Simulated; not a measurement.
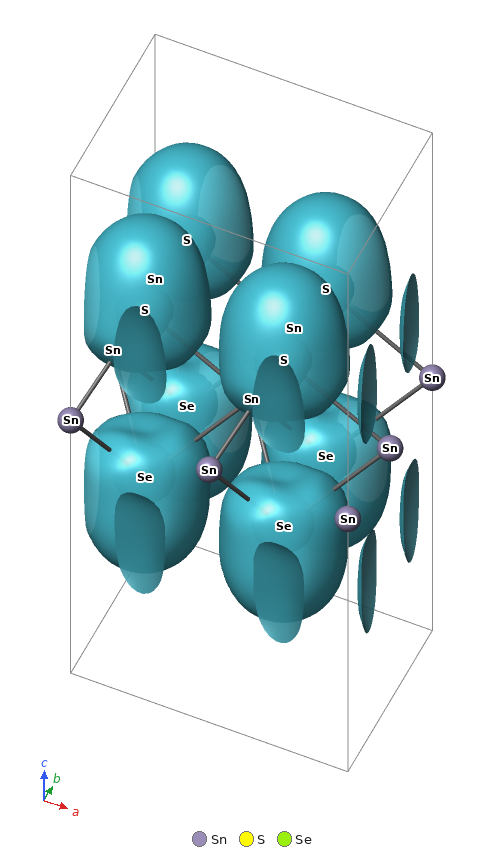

Figure 1: SnSeS (slab). Isosurface of the electron localisation function at 0.65 (cyan), seen at an oblique angle. Core shells and regions of very low density are left out. Sticks mark near contacts.

Not relaxed (largest force 2.0 eV/Å).

These are results of DFT PBE+D3(BJ), scalar-relativistic, plane waves, PAW, not measurements.

Core electrons are frozen (PAW), and the valence fields are smoothed inside the atomic spheres.

Input

```
crystal:
  lattice:
    - [3.377, 0.0, 0.0]
    - [-1.6885, 2.9245677886, 0.0]
    - [0.0, 0.0, 32.0]
  atoms:
    - { symbol: Sn, position: [0.0, 0.0, 0.5015850166] }
    - { symbol: S, position: [0.3333333333, 0.6666666667, 0.5494294631] }
    - { symbol: Se, position: [0.3333333333, 0.6666666667, 0.4488982131] }
  periodic: [true, true, false]
basis:
  ecutwfc: 420
kpoints:
  mp_grid: { grid: [12, 12, 1] }
hamiltonian:
  xc: pbe
  dispersion: d3bj
scf:
  occupations: { method: gaussian, width: 0.01 }
output:
  forces: true
  stress: true
  eigenvalues: true
  write_density: true
  write_potential: true
  elf: true
  volumetric_format: npy
```

Run with:

```sh
dft run input.yaml --threads 1 --pin off --max-ram 3072MiB --backend cpu --events-out ev --progress --plain --runs-dir out
```

> What do the ELF domains correspond to?

The ELF exceeds this value in one region wrapped around S (its valence shell) and one region wrapped around Se (its valence shell), counted in one cell of 3 atoms. Counts are for one cell; the picture repeats the cell along the surface. Along the contacts the grid gives the following. Sn–S (2.48 Å): the ELF peaks at about 0.85 in the valence shell of S, 0.8 Å from its nucleus, and is about 0.55 at the midpoint. Sn–Se (2.58 Å): the ELF is about 0.60 at the midpoint.

The PBE+D3(BJ) single point behind this (3 atoms in its input) needed 16 s of wall time on one thread of Intel Xeon Platinum 8488C (Sapphire Rapids), with a peak memory of 0.56 GiB. The host was shared, so the time is rough. The program was a development build.
